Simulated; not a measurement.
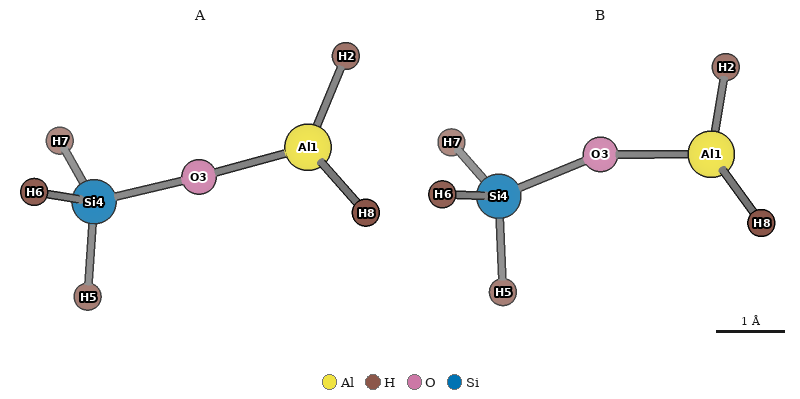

Two geometries of AlSiH5O, drawn at one scale. One is the start of a relaxation, the other its converged end. The picture is a ball-and-stick view, seen at a tilt.

Method: RKS B3LYP/6-31G*. Set-up: no spin polarisation; force threshold 0.03 eV/Å; at most 50 steps.

> Which one is relaxed?

Structure A is the relaxed one. The run was meant to prepare an end point of a later path (reaction) calculation, from a guessed geometry; whether the relaxed structure still is that end point isn't judged here. After 11 accepted moves (12 points after the start) the energy has fallen by 12.4 kcal/mol. Largest force component: 1.2 eV/Å at the start, 0.0051 eV/Å at the end. The line search rejected the trial step at point 11 of the run, counted from 0. The forces were under the threshold at step 5 (counted from 0), but the run went on from there. The largest move after the best rigid fit is that of O3, 0.36 Å. Largest moves by element: O 0.36 Å, H 0.36 Å, Al 0.14 Å, Si 0.11 Å. Some distances before and after: Al1–H2 1.544 → 1.583 Å, Al1–O3 1.735 → 1.702 Å. Among the angles between lasting bonds that change: H2–Al1–O3 87.4° → 118.3°, Al1–O3–Si4 156.1° → 177.0°, H2–Al1–H8 142.7° → 123.7°. The run took 33 s on 1 thread of Arm Neoverse V1, on a shared host, peak memory 0.13 GiB.
